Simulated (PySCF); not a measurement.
**Property calculation of GaH$_{2}$Br**

GaH$_{2}$Br, SMILES [GaH2][Br], computed with HF/def2-TZVP, RHF (PySCF 2.14.0).

The geometry comes from this level: PBE0-D4/def2-TZVP.

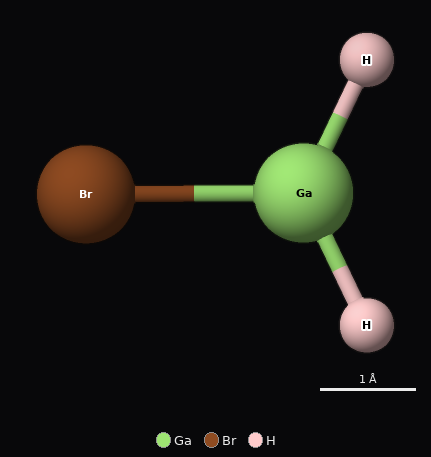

Figure 1. The input geometry (ball-and-stick view, seen on its broad side). Sticks mark near contacts.

Summary

| quantity | value |
| --- | --- |
| outcome | converged |
| total energy | −4496.877992 hartree |
| basis functions | 108 |
| HOMO | −10.96 eV |
| LUMO | 0.86 eV |
| dipole moment | 2.10 D |
| hardware | 1 thread of Arm Neoverse V1, 24 GiB of memory available, shared host |
| wall time | 14 s |
| peak memory | 0.12 GiB |

The input (calc.py)
```python
# [GaH2][Br]
import numpy
from pyscf import gto, scf, lo

mol = gto.M(
    atom='''
Ga    -0.385882     0.037983    -0.185382
Br     3.558354    -0.599043     1.497797
H     -2.501997    -1.718895     0.857558
H     -0.565595     2.165815    -2.208334
''',
    spin=0,
    verbose=3,
    max_memory=40,
    basis='def2-tzvp',
    unit='bohr',
)

myscf = mol.RHF()
myscf.max_cycle = 60
myscf.direct_scf_tol = 1e-10
myscf.conv_tol = 1e-08
myscf.kernel()

e_tot = myscf.e_tot
print(f'total energy: {e_tot:.8f} hartree')
dip = myscf.dip_moment()
pop, q = myscf.mulliken_pop()
quad = myscf.quad_moment()
occ = myscf.mo_coeff[:, myscf.mo_occ > 0]
iaos = lo.vec_lowdin(lo.iao.iao(mol, occ), myscf.get_ovlp())
c = iaos.T @ myscf.get_ovlp() @ occ
pop_iao, q_iao = scf.hf.mulliken_pop(lo.iao.reference_mol(mol), (c * myscf.mo_occ[myscf.mo_occ > 0]) @ c.T, numpy.eye(c.shape[0]), verbose=0)
print('IAO charges', numpy.round(q_iao, 4))
```

Launch command:
```bash
OMP_NUM_THREADS=1 python calc.py
```

Log
```
converged SCF energy = -4496.87799217875
total energy: -4496.87799218 hartree
Dipole moment(X, Y, Z, Debye): -1.90846,  0.30810, -0.81421
 ** Mulliken pop  **
pop of  0 Ga 1s           1.99968
pop of  0 Ga 2s           2.00108
pop of  0 Ga 3s           1.16796
pop of  0 Ga 4s           0.80018
pop of  0 Ga 5s           0.75010
pop of  0 Ga 6s           0.32496
pop of  0 Ga 2px          1.99399
pop of  0 Ga 2py          1.99403
pop of  0 Ga 2pz          1.99399
pop of  0 Ga 3px          1.48699
pop of  0 Ga 3py          1.48418
pop of  0 Ga 3pz          1.48121
pop of  0 Ga 4px          0.51304
pop of  0 Ga 4py          0.51615
pop of  0 Ga 4pz          0.51813
pop of  0 Ga 5px          0.36780
pop of  0 Ga 5py          0.31871
pop of  0 Ga 5pz          0.25775
pop of  0 Ga 6px          0.08099
pop of  0 Ga 6py          0.10667
pop of  0 Ga 6pz          0.08398
pop of  0 Ga 3dxy         1.77760
pop of  0 Ga 3dyz         1.77250
pop of  0 Ga 3dz^2        1.77698
pop of  0 Ga 3dxz         1.77821
pop of  0 Ga 3dx2-y2      1.77807
pop of  0 Ga 4dxy         0.22541
pop of  0 Ga 4dyz         0.23002
pop of  0 Ga 4dz^2        0.22561
pop of  0 Ga 4dxz         0.22464
pop of  0 Ga 4dx2-y2      0.22437
pop of  0 Ga 5dxy         0.01365
pop of  0 Ga 5dyz         0.00405
pop of  0 Ga 5dz^2        0.00102
pop of  0 Ga 5dxz         0.01169
pop of  0 Ga 5dx2-y2      0.01291
pop of  0 Ga 6dxy         0.03065
pop of  0 Ga 6dyz         0.01938
pop of  0 Ga 6dz^2        0.01548
pop of  0 Ga 6dxz         0.02037
pop of  0 Ga 6dx2-y2      0.01663
pop of  0 Ga 4f-3         0.00540
pop of  0 Ga 4f-2         0.00438
pop of  0 Ga 4f-1         0.00200
pop of  0 Ga 4f+0         0.00242
pop of  0 Ga 4f+1         0.00425
pop of  0 Ga 4f+2         0.00564
pop of  0 Ga 4f+3         0.00380
pop of  1 Br 1s           1.99959
pop of  1 Br 2s           2.00397
pop of  1 Br 3s           1.15881
pop of  1 Br 4s           0.77797
pop of  1 Br 5s           0.98228
pop of  1 Br 6s           0.99826
pop of  1 Br 2px          1.99887
pop of  1 Br 2py          1.99895
pop of  1 Br 2pz          1.99894
pop of  1 Br 3px          1.97925
pop of  1 Br 3py          1.98113
pop of  1 Br 3pz          1.98073
pop of  1 Br 4px          0.39029
pop of  1 Br 4py          0.43785
pop of  1 Br 4pz          0.42733
pop of  1 Br 5px          0.88890
pop of  1 Br 5py          0.99247
pop of  1 Br 5pz          0.97131
pop of  1 Br 6px          0.39473
pop of  1 Br 6py          0.50458
pop of  1 Br 6pz          0.48724
pop of  1 Br 3dxy         1.79672
pop of  1 Br 3dyz         1.79720
pop of  1 Br 3dz^2        1.79697
pop of  1 Br 3dxz         1.79663
pop of  1 Br 3dx2-y2      1.79676
pop of  1 Br 4dxy         0.20419
pop of  1 Br 4dyz         0.20337
pop of  1 Br 4dz^2        0.20376
pop of  1 Br 4dxz         0.20456
pop of  1 Br 4dx2-y2      0.20443
pop of  1 Br 5dxy        -0.00269
pop of  1 Br 5dyz        -0.00301
pop of  1 Br 5dz^2       -0.00271
pop of  1 Br 5dxz        -0.00180
pop of  1 Br 5dx2-y2     -0.00151
pop of  1 Br 6dxy         0.00698
pop of  1 Br 6dyz         0.00334
pop of  1 Br 6dz^2        0.00515
pop of  1 Br 6dxz         0.00894
pop of  1 Br 6dx2-y2      0.00873
pop of  1 Br 4f-3         0.00037
pop of  1 Br 4f-2         0.00019
pop of  1 Br 4f-1         0.00001
pop of  1 Br 4f+0         0.00019
pop of  1 Br 4f+1         0.00036
pop of  1 Br 4f+2         0.00045
pop of  1 Br 4f+3         0.00042
pop of  2 H 1s            0.22195
pop of  2 H 2s            0.55215
pop of  2 H 3s            0.31485
pop of  2 H 2px           0.00288
pop of  2 H 2py           0.00207
pop of  2 H 2pz           0.00100
pop of  3 H 1s            0.22196
pop of  3 H 2s            0.55216
pop of  3 H 3s            0.31486
pop of  3 H 2px           0.00056
pop of  3 H 2py           0.00282
pop of  3 H 2pz           0.00256
 ** Mulliken atomic charges  **
charge of    0Ga =      0.57130
charge of    1Br =     -0.38148
charge of    2H =     -0.09490
charge of    3H =     -0.09491
Traceless quadrupole moment (Debye*A):

IAO charges [ 0.6915 -0.3234 -0.184  -0.184 ]
```

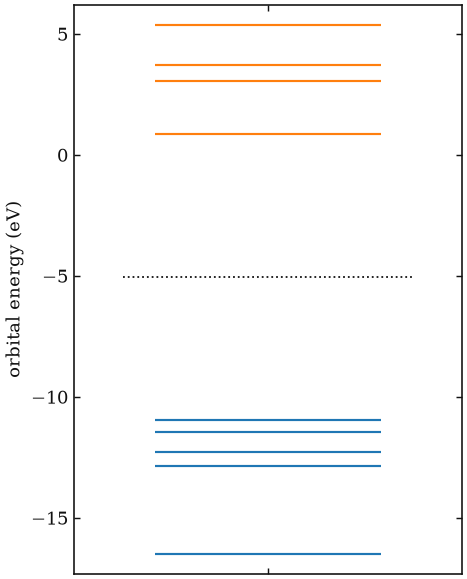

Figure 2. Orbital energies near the frontier; the dotted line parts filled from empty levels, and levels within 0.02 eV of each other stand side by side. Highest filled −10.96 eV, lowest empty 0.86 eV, 11.82 eV apart.
